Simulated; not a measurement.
# Ir: one candidate structure

Where does Ir go from the start given, O type (P6_3/mmc, No. 194)?

Method: DFT PBE, scalar-relativistic, plane waves, PAW.

**1. The system as given**

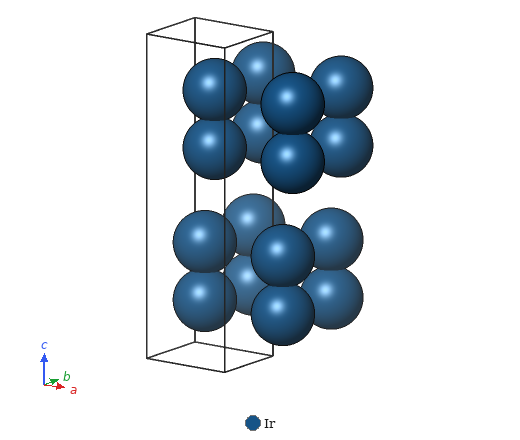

Start, viewed slightly off an axis; iridium blue. 2×2×1 cells are drawn.

Coordinates:

```xyz
4
Lattice="3.0604 0.0000 0.0000 -1.5302 2.6504 0.0000 0.0000 0.0000 7.8572" Properties=species:S:1:pos:R:3 pbc="T T T"
Ir    0.0000    1.7669    1.2650
Ir    1.5302    0.8835    5.1936
Ir    0.0000    1.7669    2.6636
Ir    1.5302    0.8835    6.5922
```

This is candidate A: O type (P6_3/mmc, No. 194).

**2. Quick check of gap, pressure and forces (candidate A)**

Contents of input.yaml:

```yaml
crystal:
  lattice:
    - [3.0604337973, 0.0, 0.0]
    - [-1.5302168986, 2.650413415, 0.0]
    - [0.0, 0.0, 7.8572260134]
  atoms:
    - { symbol: Ir, position: [0.3333333333, 0.6666666667, 0.161] }
    - { symbol: Ir, position: [0.6666666667, 0.3333333333, 0.661] }
    - { symbol: Ir, position: [0.3333333333, 0.6666666667, 0.339] }
    - { symbol: Ir, position: [0.6666666667, 0.3333333333, 0.839] }
basis:
  ecutwfc: 420
kpoints:
  mp_grid: { grid: [6, 6, 2] }
hamiltonian:
  xc: pbe
scf:
  occupations: { method: gaussian, width: 0.1 }
  lower_state_search: "off"
output:
  forces: true
  stress: true
  eigenvalues: true
```

Standard output, shortened:

```text
Warning: RAYON_NUM_THREADS=1 ignored (pool sized by the plan → 1); use --threads N
[...]
Pseudopotentials: kind: paw
Pseudopotential: Ir, paw, valence charge 17, recommended cutoff 420 eV (normal), Ir.paw
Functional definition: PBE
[...]
Crystal: 4 atoms, lattice volume = 63.733 Å³
Basis set: ecut = 420 eV, 1239 PW (Γ), exchange–correlation on 48×48×108 points (8 copies of the dense FFT grid, shifted against one another)
Bands: 41, of which v1, the nominal top of the filled ones, is band 34 counted from 1 (33 counted from 0)
Symmetry: 24 space group operations
Space group: P63/mmc (ITA 194), of the structure as read, at distance tolerance 4.0e-5 Å
k-points: 14 of 72
[...]
SCF converged after 8 iterations
Free energy (F): -47637.183081 eV
[...]
E sigma→0 (E₀):  -47637.177387 eV
Entropy (-TS):   -0.011388 eV (-2.847 meV/atom)
Fermi energy:    23.976026 eV
[...]
--- Forces (eV/Å), atoms counted from 1 ---
  atom   1  Ir     0.00000000     0.00000000  -242.83102425
  atom   2  Ir    -0.00000000    -0.00000000  -242.83102425
  atom   3  Ir     0.00000000     0.00000000   242.83102425
  atom   4  Ir    -0.00000000    -0.00000000   242.83102425
[...]
--- Stress (GPa, compression-positive) ---
       15.804983       0.000000      -0.000000
        0.000000      15.804983       0.000000
       -0.000000       0.000000    1731.282365
  P = ⅓ Tr σ = 587.6308 GPa (5876.308 kbar)
--- Band table (eV; the first three rows and the last of 14) ---
[...]
```

Run time: 2.6 s. Hardware: 1 thread of an x86-64 CPU, shared host; peak memory 0.38 GiB.

From the probe: pressure 587.6 GPa, largest force 242.83 eV/Å, gap on this mesh none (metal). With stress or forces this large, a rough relaxation on a coarse mesh goes ahead of the careful one.

**3. Coarse relaxation (candidate A)**

input.yaml: that of step 2 with these lines changed.

```diff
@@ -23 +23,6 @@
   eigenvalues: true
+relax:
+  adjacent_minimum: "off"
+  f_tol: 0.04
+  max_steps: 70
+  cell: { stress_tol: 0.4 }
```

Standard output:

```text
Warning: RAYON_NUM_THREADS=1 ignored (pool sized by the plan → 1); use --threads N
Engine: dft, x86_64-unknown-linux-gnu
[... 3 set-up lines as earlier in the session ...]
  parameter kappa = 0.804
  parameter beta = 0.06672455060314922
  exchange = pbe_x(kappa = kappa, mu = beta*pi^2/3)
  correlation = pbe_c(beta = beta)
Crystal: 4 atoms, lattice volume = 63.733 Å³
Basis set: ecut = 420 eV, 1239 PW (Γ), exchange–correlation on 48×48×108 points (8 copies of the dense FFT grid, shifted against one another)
Bands: 41, of which v1, the nominal top of the filled ones, is band 34 counted from 1 (33 counted from 0)
[... 2 set-up lines as earlier in the session ...]
k-points: 14 of 72
Non-local potential: Ir, projectors of the file, l = 0: 3, l = 1: 2, l = 2: 2, l = 3: 1
PAW form: soft (Blöchl's): semilocal exchange-correlation on the pseudo side does not see the compensation charge
PAW one-centre angular grid: Ir, 590 points (default); XC on 64 Gauss nodes
Initial density: superposition of atomic densities (neutral atoms: chi_scale 0, normalization atom), corrected by the library's trained network
Initial wavefunctions: pseudopotential atomic-orbital guess
Functional: x = pbe(κ = 0.804, μ = 0.2195149727645171), c = pbe(β = 0.06672455060314922)
SCF iter   1: F=—  HF=-47638.504229 eV  |F-HF|=—  |Δ(HF+E_count)|=         —  Δρ=9.86e-2  dr2=3.97e0  ethr=1.77e-3  ⟨swp⟩=5.4  Hψ=2467  notcnv=0
preconditioner: auto → Resta (q_TF=auto, 2.758 Å⁻¹)  ε∞=7.3  [insulator: Δε(μ)=0.128 eV  Ē_g=11.091 eV  σ=0.100 eV  W_gap=0.52  n_scr=24 (ndim 8)  ℏωp=27.9 eV  f_vac=0.000  D(μ)=1.20/eV (n_scr^D=4)  ε∞_Penn≈7.3]
SCF iter   2: F=—  HF=-47637.402796 eV  |F-HF|=—  |Δ(HF+E_count)|=    1.10e0  Δρ=4.56e-2  dr2=8.59e-1  ethr=1.77e-3  ⟨swp⟩=2.2  Hψ=1100  notcnv=0  defer=23
preconditioner: auto → Kerker (q_TF=auto, 2.758 Å⁻¹)  [metal: Δε(μ)=0.078 eV  Ē_g=11.077 eV  σ=0.100 eV  W_gap=0.39  n_scr=24 (ndim 8)  ℏωp=27.9 eV  f_vac=0.000  D(μ)=3.11/eV (n_scr^D=36)]
SCF iter   3: F=—  HF=-47637.188793 eV  |F-HF|=—  |Δ(HF+E_count)|=   2.14e-1  Δρ=8.20e-3  dr2=3.97e-2  ethr=1.26e-3  ⟨swp⟩=2.1  Hψ=894  notcnv=0  defer=23
SCF iter   4: F=—  HF=-47637.183366 eV  |F-HF|=—  |Δ(HF+E_count)|=   5.43e-3  Δρ=1.61e-3  dr2=2.01e-3  ethr=5.84e-5  ⟨swp⟩=2.5  Hψ=953  notcnv=0  defer=21
SCF iter   5: F=—  HF=-47637.183038 eV  |F-HF|=—  |Δ(HF+E_count)|=   3.27e-4  Δρ=3.89e-4  dr2=9.20e-5  ethr=2.95e-6  ⟨swp⟩=2.1  Hψ=768  notcnv=0  defer=20
SCF iter   6: F=—  HF=-47637.183081 eV  |F-HF|=—  |Δ(HF+E_count)|=   4.25e-5  Δρ=8.43e-5  dr2=3.75e-6  ethr=1.35e-7  ⟨swp⟩=2.1  Hψ=729  notcnv=0  defer=20
SCF iter   7: F=—  HF=-47637.183081 eV  |F-HF|=—  |Δ(HF+E_count)|=   1.72e-7  Δρ=1.76e-5  dr2=2.01e-7  ethr=5.51e-9  ⟨swp⟩=2.2  Hψ=790  notcnv=0  defer=20
SCF iter   8: F=-47637.183081 eV  HF=-47637.183081 eV  |F-HF|=1.39e-9  |Δ(HF+E_count)|=   2.61e-8  Δρ=4.87e-6  dr2=1.19e-8  ethr=1.47e-10  ⟨swp⟩=9.6  Hψ=2192  notcnv=0
SCF 1 converged in 8 iterations: F = -47637.183081 eV  dr2 = 1.19e-8
relax step   1: F+E_penalty+E_count = -47637.18308114 eV  Δ(F+E_penalty+E_count) = +0.000e0 eV  max|allowed force component| = 2.428e2 eV/Å  Δτ_max = 0.0000 Å  P = +587.631 GPa  Ω = 63.733 Å³  (8 SCF iters, dr2 threshold 1.00e-7 eV, accepted)
Crystal: 4 atoms, lattice volume = 65.977 Å³
Basis set: ecut = 420 eV, 1263 PW (Γ), exchange–correlation on 48×48×108 points (8 copies of the dense FFT grid, shifted against one another)
Initial density: handed on by an earlier stage of this run
Initial wavefunctions: those handed on with the density
SCF iter   1: F=—  HF=-47726.612157 eV  |F-HF|=—  |Δ(HF+E_count)|=         —  Δρ=9.05e-2  dr2=4.21e0  ethr=3.10e-3  ⟨swp⟩=6.1  Hψ=2331  notcnv=0
preconditioner: auto → Kerker (q_TF=auto, 2.742 Å⁻¹)  [metal: Δε(μ)=0.037 eV  Ē_g=7.186 eV  σ=0.100 eV  W_gap=0.20  n_scr=24 (ndim 8)  ℏωp=27.4 eV  f_vac=0.000  D(μ)=6.42/eV (n_scr^D=82)]
SCF iter   2: F=—  HF=-47726.250662 eV  |F-HF|=—  |Δ(HF+E_count)|=   3.61e-1  Δρ=4.59e-2  dr2=1.19e0  ethr=3.10e-3  ⟨swp⟩=3.0  Hψ=1042  notcnv=0  defer=14
SCF iter   3: F=—  HF=-47726.027885 eV  |F-HF|=—  |Δ(HF+E_count)|=   2.23e-1  Δρ=3.52e-3  dr2=6.30e-3  ethr=1.74e-3  ⟨swp⟩=2.0  Hψ=913  notcnv=0  defer=14
SCF iter   4: F=—  HF=-47726.028985 eV  |F-HF|=—  |Δ(HF+E_count)|=   1.10e-3  Δρ=5.63e-4  dr2=3.01e-4  ethr=9.26e-6  ⟨swp⟩=2.3  Hψ=915  notcnv=0  defer=14
SCF iter   5: F=—  HF=-47726.029003 eV  |F-HF|=—  |Δ(HF+E_count)|=   1.80e-5  Δρ=1.84e-4  dr2=3.30e-5  ethr=4.42e-7  ⟨swp⟩=2.4  Hψ=767  notcnv=0  defer=14
SCF iter   6: F=—  HF=-47726.028998 eV  |F-HF|=—  |Δ(HF+E_count)|=   5.23e-6  Δρ=4.48e-5  dr2=1.15e-6  ethr=4.85e-8  ⟨swp⟩=2.1  Hψ=763  notcnv=0  defer=14
SCF iter   7: F=-47726.028998 eV  HF=-47726.028998 eV  |F-HF|=7.83e-9  |Δ(HF+E_count)|=   1.73e-7  Δρ=8.73e-6  dr2=4.07e-8  ethr=5.88e-10  ⟨swp⟩=8.6  Hψ=2238  notcnv=0
SCF 2 converged in 7 iterations: F = -47726.028998 eV  dr2 = 4.07e-8
relax step   2: F+E_penalty+E_count = -47726.02899791 eV  Δ(F+E_penalty+E_count) = -8.885e1 eV  max|allowed force component| = 3.026e1 eV/Å  Δτ_max = 0.1917 Å  P = +83.097 GPa  Ω = 65.977 Å³  energy of the carried Pulay correction = -9.899e-3 eV  (7 SCF iters, dr2 threshold 4.00e-7 eV, accepted)
Crystal: 4 atoms, lattice volume = 66.208 Å³
Basis set: ecut = 420 eV, 1253 PW (Γ), exchange–correlation on 48×48×108 points (8 copies of the dense FFT grid, shifted against one another)
iter 1 solved again at ethr=7.81e-4 eV; its pass at ethr=3.10e-3 eV (dr2=5.31e-1 eV) is discarded
SCF iter   1: F=—  HF=-47734.253296 eV  |F-HF|=—  |Δ(HF+E_count)|=         —  Δρ=3.30e-2  dr2=5.27e-1  ethr=7.81e-4  ⟨swp⟩=1.0  Hψ=2791  notcnv=0
preconditioner: auto → Kerker (q_TF=auto, 2.740 Å⁻¹)  [metal: Δε(μ)=0.106 eV  Ē_g=6.559 eV  σ=0.100 eV  W_gap=0.48  n_scr=24 (ndim 8)  ℏωp=27.4 eV  f_vac=0.000  D(μ)=5.31/eV (n_scr^D=52)]
SCF iter   2: F=—  HF=-47734.128443 eV  |F-HF|=—  |Δ(HF+E_count)|=   1.25e-1  Δρ=1.49e-2  dr2=1.30e-1  ethr=7.75e-4  ⟨swp⟩=2.0  Hψ=660  notcnv=0
SCF iter   3: F=—  HF=-47734.091237 eV  |F-HF|=—  |Δ(HF+E_count)|=   3.72e-2  Δρ=1.95e-3  dr2=1.57e-3  ethr=1.91e-4  ⟨swp⟩=2.0  Hψ=903  notcnv=0
SCF iter   4: F=—  HF=-47734.091120 eV  |F-HF|=—  |Δ(HF+E_count)|=   1.17e-4  Δρ=3.89e-4  dr2=1.02e-4  ethr=2.30e-6  ⟨swp⟩=2.6  Hψ=1113  notcnv=0
SCF iter   5: F=—  HF=-47734.091201 eV  |F-HF|=—  |Δ(HF+E_count)|=   8.07e-5  Δρ=9.37e-5  dr2=3.49e-6  ethr=1.50e-7  ⟨swp⟩=2.0  Hψ=811  notcnv=0
SCF iter   6: F=-47734.091201 eV  HF=-47734.091201 eV  |F-HF|=2.04e-8  |Δ(HF+E_count)|=   1.78e-8  Δρ=1.73e-5  dr2=1.32e-7  ethr=5.88e-10  ⟨swp⟩=6.4  Hψ=2219  notcnv=0
SCF 3 converged in 6 iterations: F = -47734.091201 eV  dr2 = 1.32e-7
relax step   3: F+E_penalty+E_count = -47734.09120072 eV  Δ(F+E_penalty+E_count) = -8.062e0 eV  max|allowed force component| = 1.377e1 eV/Å  Δτ_max = 0.0435 Å  P = +27.654 GPa  Ω = 66.208 Å³  energy of the carried Pulay correction = -1.090e-2 eV  (6 SCF iters, dr2 threshold 4.00e-7 eV, accepted)
[... from here on, the SCF cycles and remarks between the steps are left out ...]
relax step   4: F+E_penalty+E_count = -47738.48688013 eV  Δ(F+E_penalty+E_count) = -4.396e0 eV  max|allowed force component| = 5.902e0 eV/Å  Δτ_max = 0.0427 Å  P = +8.288 GPa  Ω = 62.400 Å³  energy of the carried Pulay correction = +6.047e-3 eV  (6 SCF iters, dr2 threshold 4.00e-7 eV, accepted)
relax step   5: F+E_penalty+E_count = -47740.15315394 eV  Δ(F+E_penalty+E_count) = -1.666e0 eV  max|allowed force component| = 2.186e0 eV/Å  Δτ_max = 0.0277 Å  P = +7.014 GPa  Ω = 59.500 Å³  energy of the carried Pulay correction = +1.965e-2 eV  (6 SCF iters, dr2 threshold 4.00e-7 eV, accepted)
relax step   6: F+E_penalty+E_count = -47740.42293789 eV  Δ(F+E_penalty+E_count) = -2.698e-1 eV  max|allowed force component| = 2.179e-2 eV/Å  Δτ_max = 0.0533 Å  P = -6.019 GPa  Ω = 61.522 Å³  energy of the carried Pulay correction = +1.010e-2 eV  (6 SCF iters, dr2 threshold 4.00e-7 eV, accepted)
relax step   7: F+E_penalty+E_count = -47740.37488234 eV  Δ(F+E_penalty+E_count) = +4.806e-2 eV  max|allowed force component| = 3.119e-1 eV/Å  Δτ_max = 0.0039 Å  P = +13.189 GPa  Ω = 58.384 Å³  energy of the carried Pulay correction = +2.506e-2 eV  (6 SCF iters, dr2 threshold 4.00e-7 eV, rejected (line search))
relax step   8: F+E_penalty+E_count = -47740.45109778 eV  Δ(F+E_penalty+E_count) = -2.816e-2 eV  max|allowed force component| = 1.423e-3 eV/Å  Δτ_max = 0.0005 Å  P = +0.076 GPa  Ω = 60.430 Å³  energy of the carried Pulay correction = +1.522e-2 eV  (6 SCF iters, accepted)
relax step   9: F+E_penalty+E_count = -47740.50483032 eV  Δ(F+E_penalty+E_count) = -5.373e-2 eV  max|allowed force component| = 2.458e-2 eV/Å  Δτ_max = 0.0000 Å  P = +1.064 GPa  Ω = 60.430 Å³  stress off target by 4.04e0 GPa  SCF on the basis re-selected at this cell (its energy is not comparable with the rows above)  (6 SCF iters)
relax step  10: F+E_penalty+E_count = -47740.50942853 eV  Δ(F+E_penalty+E_count) = -4.598e-3 eV  max|allowed force component| = 2.706e-3 eV/Å  Δτ_max = 0.0015 Å  P = +0.292 GPa  Ω = 60.543 Å³  energy of the carried Pulay correction = -6.318e-5 eV  (6 SCF iters, dr2 threshold 4.00e-7 eV, accepted)
relax step  11: F+E_penalty+E_count = -47740.50947472 eV  Δ(F+E_penalty+E_count) = -4.619e-5 eV  max|allowed force component| = 1.462e-4 eV/Å  Δτ_max = 0.0001 Å  P = +0.022 GPa  Ω = 60.592 Å³  energy of the carried Pulay correction = -8.810e-5 eV  (6 SCF iters, dr2 threshold 4.00e-7 eV, accepted)
iter 1 solved again at ethr=5.39e-8 eV; its pass at ethr=3.10e-3 eV (dr2=3.66e-5 eV) is discarded
SCF iter   1: F=—  HF=-47740.509473 eV  |F-HF|=—  |Δ(HF+E_count)|=         —  Δρ=2.81e-5  dr2=2.46e-8  ethr=5.39e-8  ⟨swp⟩=3.3  Hψ=3314  notcnv=0
SCF iter   2: F=—  HF=-47740.509504 eV  |F-HF|=—  |Δ(HF+E_count)|=   3.08e-5  Δρ=1.44e-5  dr2=6.43e-9  ethr=3.62e-11  ⟨swp⟩=2.8  Hψ=1115  notcnv=0
iter 3 did not close the SCF: its close was put off for the readings that it lacked (scf_convergence_deferred on its scf_iter line)
SCF iter   3: F=-47740.509504 eV  HF=-47740.509504 eV  |F-HF|=1.09e-10  |Δ(HF+E_count)|=   2.45e-7  Δρ=6.39e-7  dr2=8.10e-11  ethr=9.46e-12  ⟨swp⟩=2.5  Hψ=983  notcnv=0
iter 4 did not close the SCF: its close was put off for the readings that it lacked (scf_convergence_deferred on its scf_iter line)
SCF iter   4: F=-47740.509504 eV  HF=-47740.509504 eV  |F-HF|=2.91e-11  |Δ(HF+E_count)|=  1.24e-10  Δρ=2.38e-7  dr2=1.05e-11  ethr=1.00e-12  ⟨swp⟩=1.0  Hψ=574  notcnv=0
iter 5 did not close the SCF: its close was put off for the readings that it lacked (scf_convergence_deferred on its scf_iter line)
SCF iter   5: F=-47740.509504 eV  HF=-47740.509504 eV  |F-HF|=0.00e0  |Δ(HF+E_count)|=  1.46e-11  Δρ=1.97e-8  dr2=9.77e-14  ethr=1.00e-12  ⟨swp⟩=1.0  Hψ=574  notcnv=0
iter 6 did not close the SCF: its close was put off for the readings that it lacked (scf_convergence_deferred on its scf_iter line)
SCF iter   6: F=-47740.509504 eV  HF=-47740.509504 eV  |F-HF|=0.00e0  |Δ(HF+E_count)|=  1.46e-11  Δρ=3.37e-9  dr2=9.94e-15  ethr=1.00e-12  ⟨swp⟩=1.0  Hψ=574  notcnv=0
SCF iter   7: F=-47740.509504 eV  HF=-47740.509504 eV  |F-HF|=7.28e-12  |Δ(HF+E_count)|=  7.28e-12  Δρ=6.15e-10  dr2=2.68e-16  ethr=1.00e-12  ⟨swp⟩=1.0  Hψ=1204  notcnv=0
SCF 12 converged in 7 iterations: F = -47740.509504 eV  dr2 = 2.68e-16
relax step  12: F+E_penalty+E_count = -47740.50950406 eV  Δ(F+E_penalty+E_count) = -2.933e-5 eV  max|allowed force component| = 1.446e-4 eV/Å  Δτ_max = 0.0000 Å  P = +0.022 GPa  Ω = 60.592 Å³  stress off target by 4.29e-2 GPa  SCF on the basis re-selected at this cell (its energy is not comparable with the rows above)  (7 SCF iters)
basis re-selected at this cell: Δ(F+E_penalty+E_count) = -2.933e-5 eV, ΔP = +0.000 GPa vs the last step (what re-selecting the basis moved, of the pressure what is left beyond the Pulay correction that the steps carried, after the strain that the cell walked since its last selection, with what the two solves' SCF thresholds leave and, on support functions, any second-order correction that the steps lacked; it is no measure of the basis error at this ecutwfc). This SCF's stress stands 4.29e-2 GPa from its target on what of the cell is left free (relax.cell.stress_tol is 4.00e-1 GPa) and its largest allowed force component is 1.45e-4 eV/Å (relax.f_tol is 4.00e-2 eV/Å): within both
SCF converged after 7 iterations
Free energy (F): -47740.509504 eV
Harris-Foulkes:  -47740.509504 eV  (|F-HF|=7.28e-12)
Internal energy: -47740.495592 eV  (E = F + TS)
E sigma→0 (E₀):  -47740.502548 eV
Entropy (-TS):   -0.013912 eV (-3.478 meV/atom)
Fermi energy:    23.432124 eV
--- Per-component energies (eV) ---
  E_band       = -461.784653
  E_kinetic    = 2487.096932
  E_local      = -4740.740987  (includes V_loc(G=0)·N_el)
  E_nonlocal   = 291.309864
  E_hartree    = 1812.953669
  E_xc         = -1070.098568
  E_vxc        = -1198.007151  (∫ρ·V_xc dr)
  E_paw        = -36893.435583  (= ΣΔE_a)
  E_vpaw       = -927.350878  (= ΣTr[D̂ρ^β])
  E_aug_tail   = 0.000228  (compensation charges beyond the density's cutoff)
  E_ewald      = -9627.581147
  E_smearing   = -0.013912  (= −TS)
  E_closure    = 0.000000  (closes the sum)
  Σ components = -47740.509504   (vs F -47740.509504, Δ=0.00e0)
--- Forces (eV/Å), atoms counted from 1 ---
  atom   1  Ir    -0.00000000     0.00000000     0.00014464
  atom   2  Ir     0.00000000    -0.00000000     0.00014464
  atom   3  Ir    -0.00000000     0.00000000    -0.00014464
  atom   4  Ir     0.00000000    -0.00000000    -0.00014464
  max |Σ_I F_I| component: 3.70e-17 eV/Å
--- Stress (GPa, compression-positive) ---
        0.012221       0.000000      -0.000000
        0.000000       0.012221      -0.000000
       -0.000000      -0.000000       0.042913
  P = ⅓ Tr σ = 0.0225 GPa (0.225 kbar)
--- Band table (eV; the first three rows and the last of 14) ---
  k-point 0: bands = ["-69.0699", "-69.0435", "-69.0325", "-69.0060", "-26.3358", "-25.9459", "-25.9148", "-25.6613", "-25.6613", "-25.6271", "-25.6271", "-25.5980", "-25.5980", "-25.5634", "-25.5634", "-25.5084", "13.2431", "14.7574", "15.3308", "16.3243", "18.4762", "18.5196", "20.0460", "20.0460", "20.2150", "20.2150", "20.3508", "20.3508", "20.5949", "20.5949", "20.7455", "21.9884", "21.9884", "22.7446", "23.1091", "23.1091", "23.1374", "23.1374", "24.5908", "24.5908", "29.6103"]
  k-point 1: bands = ["-69.0609", "-69.0609", "-69.0151", "-69.0151", "-26.2189", "-26.2189", "-25.6485", "-25.6485", "-25.6485", "-25.6485", "-25.6336", "-25.6336", "-25.5763", "-25.5763", "-25.5763", "-25.5763", "13.7856", "13.7856", "15.9666", "15.9666", "18.6861", "18.6861", "20.1480", "20.1480", "20.1480", "20.1480", "20.4370", "20.4370", "20.4370", "20.4370", "21.4733", "21.4733", "22.3266", "22.3266", "22.3266", "22.3266", "24.1001", "24.1001", "24.1001", "24.1001", "31.7126"]
  k-point 2: bands = ["-69.0570", "-69.0308", "-69.0241", "-68.9977", "-26.2961", "-25.9466", "-25.9239", "-25.7841", "-25.7831", "-25.7425", "-25.7035", "-25.6912", "-25.6687", "-25.6282", "-25.5930", "-25.5046", "14.2432", "15.6916", "16.2938", "17.2831", "18.0091", "18.7492", "19.3503", "19.6912", "20.0046", "20.0454", "20.2966", "20.6962", "20.8183", "20.8944", "21.0946", "21.3462", "21.8722", "21.9632", "22.3697", "22.9292", "23.1463", "24.6375", "24.6566", "26.5006", "29.9366"]
  k-point 13: bands = ["-69.0033", "-69.0033", "-68.9774", "-68.9774", "-26.1399", "-26.1399", "-26.0894", "-26.0894", "-26.0803", "-26.0803", "-25.9527", "-25.9527", "-25.8910", "-25.8910", "-25.6107", "-25.6107", "17.8440", "17.8440", "17.8866", "17.8866", "18.4299", "18.4299", "19.2302", "19.2302", "19.2414", "19.2414", "21.1033", "21.1033", "21.2537", "21.2537", "22.1720", "22.1720", "22.6986", "22.6986", "24.6859", "24.6859", "28.6265", "28.6265", "29.5182", "29.5182", "31.2369"]
--- Relaxed structure (10 steps of the walk, 9 accepted, 2 SCFs on fresh bases) ---
  F+E_penalty+E_count = -47740.50950406 eV   max|allowed force component| = 1.446e-4 eV/Å   (the final SCF, on the basis selected at the relaxed cell)
  cell:  # Å, volume = 60.5922 Å³
    - [2.7206913407612006, -2.5662867656292455e-11, -1.5463042062837412e-33]
    - [-1.3603456703583756, 2.3561878169683763, 1.1152581192590875e-33]
    - [-8.010862009930636e-33, 3.946237443315583e-36, 9.4520845281497]
  atoms:
    - { symbol: Ir, position: [0.33333333333333337, 0.6666666666666666, 0.11557685176847955] }
    - { symbol: Ir, position: [0.6666666666666667, 0.3333333333333333, 0.6155768517684794] }
    - { symbol: Ir, position: [0.33333333333333337, 0.6666666666666666, 0.3844231482315205] }
    - { symbol: Ir, position: [0.6666666666666667, 0.3333333333333333, 0.8844231482315204] }
```

Wall time 30 s (1 thread of an x86-64 CPU, shared host); peak memory 0.4 GiB.

Relaxation path:

| step | E - E(step 1) (eV/cell) | largest force component (eV/Å) | pressure (GPa) | volume (Å³) |
| --- | --- | --- | --- | --- |
| 1 | 0.0000 | 242.8310 | 587.63 | 63.73 |
| 2 | -88.8459 | 30.2626 | 83.10 | 65.98 |
| 3 | -96.9081 | 13.7685 | 27.65 | 66.21 |
| 4 | -101.3038 | 5.9020 | 8.29 | 62.40 |
| 5 | -102.9701 | 2.1861 | 7.01 | 59.50 |
| 6 | -103.2399 | 0.0218 | -6.02 | 61.52 |
| 7 | -103.1918 | 0.3119 | 13.19 | 58.38 |
| 8 | -103.2680 | 0.0014 | 0.08 | 60.43 |
| 9 | -103.3217 | 0.0246 | 1.06 | 60.43 |
| 10 | -103.3263 | 0.0027 | 0.29 | 60.54 |
| 11 | -103.3264 | 0.0001 | 0.02 | 60.59 |
| 12 | -103.3264 | 0.0001 | 0.02 | 60.59 |

Step 1 is the start. Steps 9, 12 each repeat the geometry before them on a plane-wave basis chosen anew, so the energy can jump there without any move. The walk judges its steps with a correction for the finite basis (Pulay term) that this column leaves out, so accepted steps can climb here and lower ones be refused.

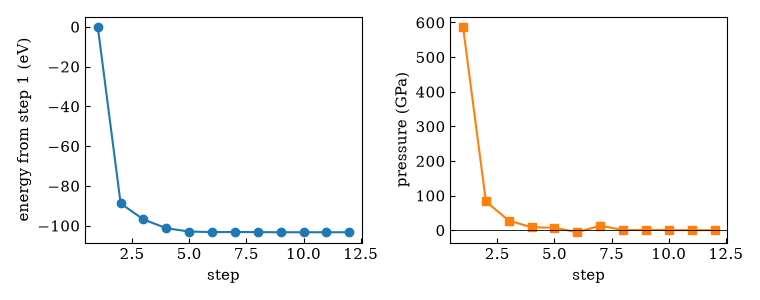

Energy and pressure along the relaxation.

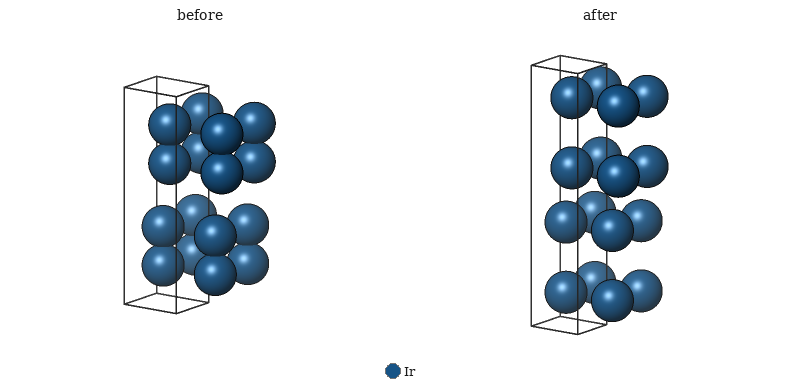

Before and after, at one scale.

|  | before | after | change |
| --- | --- | --- | --- |
| a (Å) | 3.060 | 2.721 | -11.1 % |
| b (Å) | 3.060 | 2.721 | -11.1 % |
| c (Å) | 7.857 | 9.452 | +20.3 % |
| volume (Å³/atom) | 15.93 | 15.15 | -4.9 % |
| shortest distance (Å) | 1.399 | 2.541 | +81.7 % |
| space group (0.01 Å) | P6_3/mmc | P6_3/mmc | same |

Forces and stress were held to the start's 24 operations: a distortion of lower symmetry was not tested.

(Continued in part 2 of 3.)
